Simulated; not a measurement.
# TiB₂/SiC/AlB₂, plane by plane

A film of SiC between TiB₂ and AlB₂, with empty space beyond the electrodes. The atoms were relaxed with PBE.

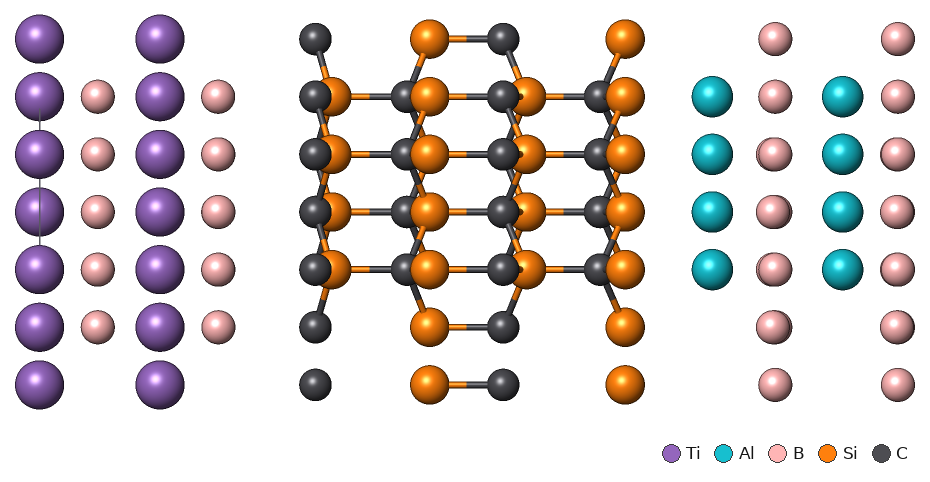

SiC has the wurtzite structure here. Left to right the picture shows four planes of TiB₂, eight planes that each hold Si or C, and four planes of AlB₂. From its first to its last plane the SiC film measures 8.14 Å. Next to it the electrodes' nearest planes stand 2.55 Å away on the left and 2.29 Å on the right. To share one net in the plane, the materials are stretched (+) or compressed (−) along the interface: SiC by −1.9 % and AlB₂ by +0.7 %.

| plane | atoms | distance to the next (Å) |
| --- | --- | --- |
| 1 | 1 Ti | 1.53 |
| 2 | 2 B | 1.64 |
| 3 | 1 Ti | 1.53 |
| 4 | 2 B | 2.55 |
| 5 | 1 C | 0.43 |
| 6 | 1 Si | 1.97 |
| 7 | 1 C | 0.60 |
| 8 | 1 Si | 1.93 |
| 9 | 1 C | 0.62 |
| 10 | 1 Si | 1.93 |
| 11 | 1 C | 0.66 |
| 12 | 1 Si | 2.29 |
| 13 | 1 Al | 1.62 |
| 14 | 2 B | 1.80 |
| 15 | 1 Al | 1.44 |
| 16 | 2 B |  |

Cost of the run (relaxation of atoms, PBE, TiAlSi2B4C2, 20 atoms, k-mesh 8×8×1, cutoff 420 eV): 49 s of wall time on 4 threads of Arm Neoverse V2, shared host.
